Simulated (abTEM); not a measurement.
# Atom columns of BaZrO₃ along [001]: a STEM simulation

BaZrO₃ (space group Pm3̄m, No. 221), a = 4.224 Å. Multislice simulation (abTEM) with 300 keV electrons focused to a probe of 18 mrad half-angle, through 17 Å of crystal along [001], averaged over 2 snapshots of vibrating atoms. The potential is that of free atoms plus the change by bonding from a density by PBE in GPAW (a 550 eV cutoff and 5 × 5 × 5 k-points). The annular bright-field detector collects from 9 to 18 mrad.

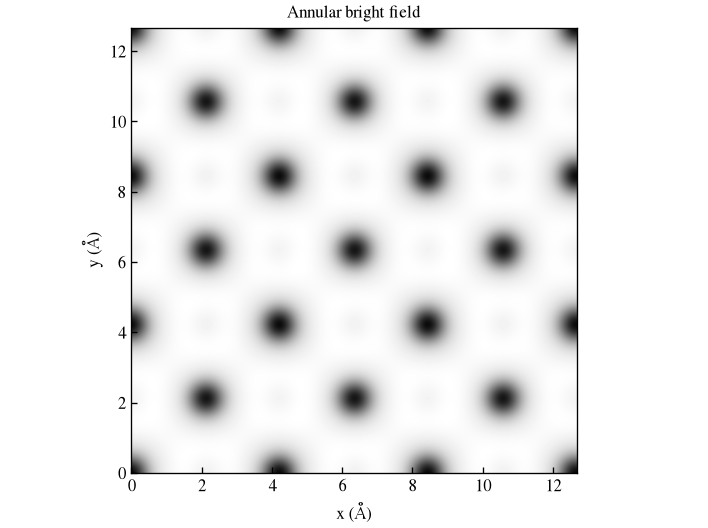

In the annular bright field atoms are dark: the Ba column lies about 35 % under the open gap and Zr/O about 34 %. O hardly shows in this way. In the length of one repeat the Zr/O column holds two atoms and the Ba column one.

The run (abTEM, STEM image, BaZrO3) took 9.8 s on 1 thread of Arm Neoverse V2, shared host.
